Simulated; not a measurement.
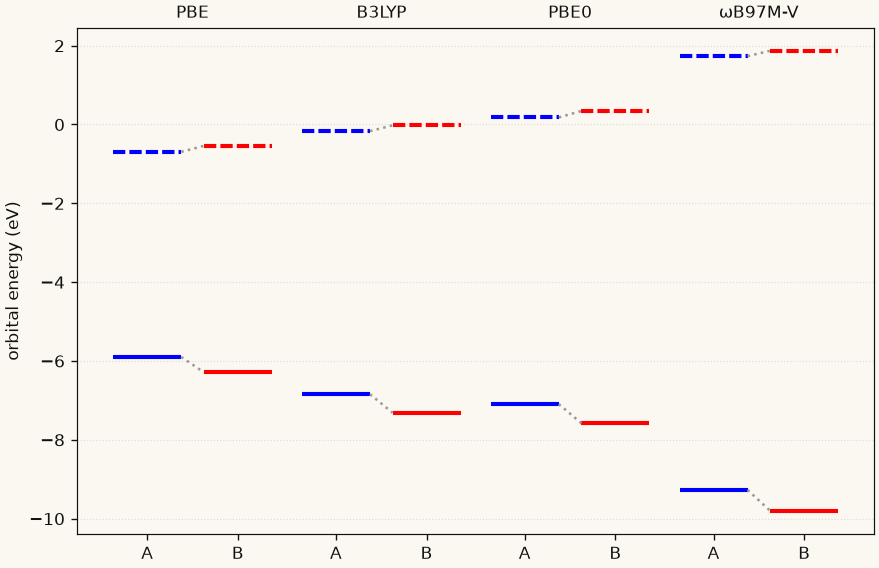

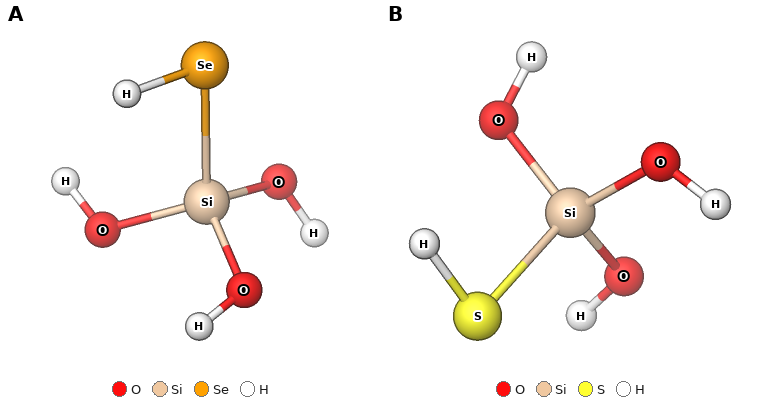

One change: A, SiH₄SeO₃ (SMILES O[Si](O)(O)[SeH]), becomes B, SiH₄SO₃ (SMILES O[Si](O)(O)S). SeH on Si is replaced by SH. HOMO (solid) and LUMO (dashed) computed in def2-TZVPP at PBE0-D4/def2-TZVP geometries, both minima by their frequencies, gas phase. Empty levels above zero depend strongly on the basis.

### What does the change do to HOMO and LUMO?

PBE: the HOMO falls by 0.39 eV, the LUMO rises by 0.15 eV, and the separation goes from 5.20 to 5.74 eV. B3LYP: the HOMO falls by 0.47 eV, the LUMO rises by 0.15 eV, and the separation goes from 6.67 to 7.29 eV. PBE0: the HOMO falls by 0.49 eV, the LUMO rises by 0.17 eV, and the separation goes from 7.27 to 7.92 eV. ωB97M-V: the HOMO falls by 0.53 eV, the LUMO rises by 0.14 eV, and the separation goes from 11.01 to 11.67 eV.

### Do the functionals agree on the effect?

They agree on the direction for both levels; the HOMO shift lies between −0.53 and −0.39 eV and the LUMO shift between 0.14 and 0.17 eV, while the separations themselves differ by up to 5.9 eV between functionals.
